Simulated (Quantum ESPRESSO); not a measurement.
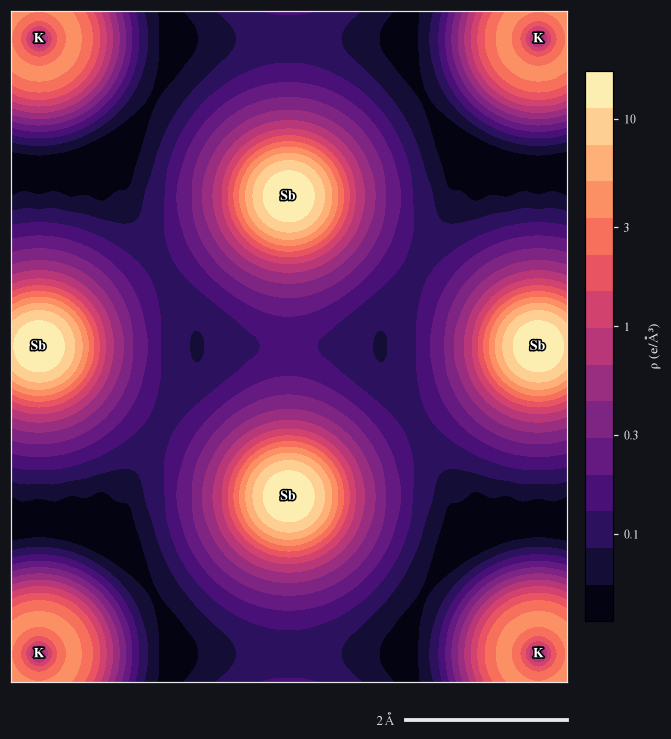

The picture shows: KSb5. Valence charge density (pseudo) on the (11̄0) plane of the conventional cell.

Space group P4/mmm; a generated structure, not necessarily the stable one; not relaxed (largest force 1.4 eV/Å); computed pressure about 12 GPa in this cell.

These are results of Kohn-Sham DFT of a periodic cell, PBE, SSSP 1.3 efficiency PBE in Quantum ESPRESSO, not measurements.

Core electrons are replaced by pseudopotentials, and the valence fields are smoothed inside the atomic spheres.

**What does the map show?**

The section cuts through K and Sb sites.
K–Sb (3.68 Å): the density is about 0.07 e/Å³ at the midpoint, with its minimum of 0.05 e/Å³ about 1.6 Å from K.
K–Sb (3.83 Å): ρ at the midpoint is about 0.05 e/Å³, with its minimum of 0.04 e/Å³ about 1.7 Å from K.
Between the atoms the lowest density in this plane is 0.04 e/Å³.

Run time: the PBE single point behind this (6 atoms in its input) needed 2.9 min of wall time on one thread of Intel Xeon 6975P-C (Granite Rapids). The host was shared with other jobs. The version of Quantum ESPRESSO was 7.5.
